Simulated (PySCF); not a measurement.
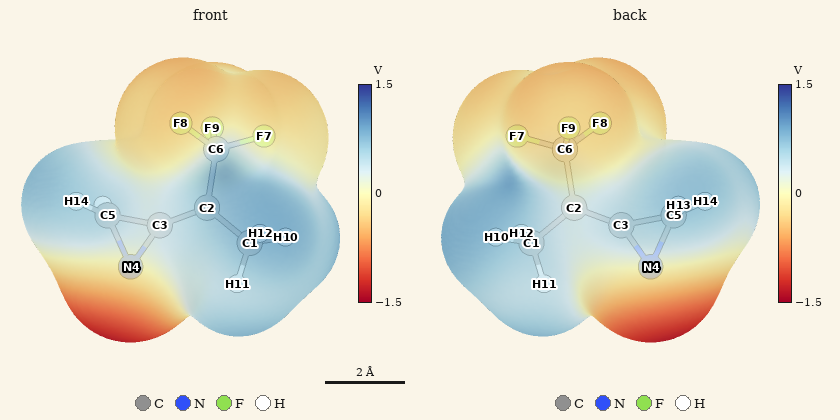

*C₅H₅F₃N (SMILES C[C](C1=NC1)C(F)(F)F) (doublet). The electrostatic potential painted on the density surface at 0.001 e/bohr³, seen from the front and from behind; red is negative and blue positive.*

Geometry: GFN2-xTB.

All numbers below come from PySCF, UKS B3LYP, pcH-1 on C F H N, non-relativistic, mean-field spin-orbit, GIAO.

Input file:

```
{"job": {"kind": "epr", "basis": "pcH-1"}, "charge": 0, "multiplicity": 2}
C     -1.429145     0.333464    -1.168841
C     -0.382123    -0.009814    -0.175465
C      0.885608     0.464554    -0.224407
N      1.729257     1.220528    -0.879701
C      2.231218     0.545331     0.317698
C     -0.736711    -0.933299     0.954386
F     -2.010123    -1.340277     0.910374
F     -0.558599    -0.359183     2.160785
F      0.022148    -2.047183     0.964193
H     -1.807552    -0.570343    -1.650402
H     -1.019901     1.005313    -1.916990
H     -2.280920     0.804929    -0.674653
H      2.925569    -0.274484     0.172754
H      2.430596     1.159991     1.188102
```

Launched as:

```sh
OMP_NUM_THREADS=1 python probes_run.py task.json out
```

**Describe the electrostatic potential map.**

The most negative region (about −1.3 V, or −30 kcal/mol for a unit charge) lies over N4, the most positive (about +0.9 V, or +21 kcal/mol for a unit charge) over C2, C6, H10 and H12. N4 is a likely acceptor of a hydrogen bond.

Cost: the PySCF run behind this (14 atoms in its input) needed 85 s (wall time) on one thread of Arm Neoverse V1, with a peak memory of 0.97 GiB. The host was shared with other jobs, which can slow a run.
